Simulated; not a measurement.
The Np¹⁵⁺ ion in the configuration [Xe] 4f14 5d10. Computed with the in-house radial solver: scalar-relativistic Kohn-Sham, PBE, spin-polarised, spherical densities, finite nucleus.

```
Z 93
configuration [Xe] 4f14 5d10 6s0 6p0 5f0 6d0
relativity scalar-relativistic
functional pbe,pbe
spin polarised
nucleus finite rms 5.7436 fm
c 137.035999084
```

Launched within a batch that task.json describes:
```bash
python run_ks.py task.json out
```

Wanted: the electron density ρ(r) on a logarithmic scale.

The density falls from 2.8×10⁶ electrons/bohr³ at the inner end (r = 0.00054 bohr) to 0.001 at r = 1.96 bohr, a common measure of the size of an atom or ion. The steps in the slope mark the shells; the radial density has its minima at 0.017, 0.074 and 0.21 bohr.

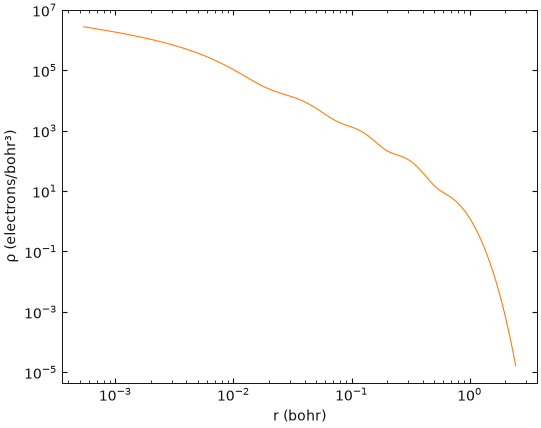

The run behind this took 23 s (wall time) on one thread (processor not recorded).
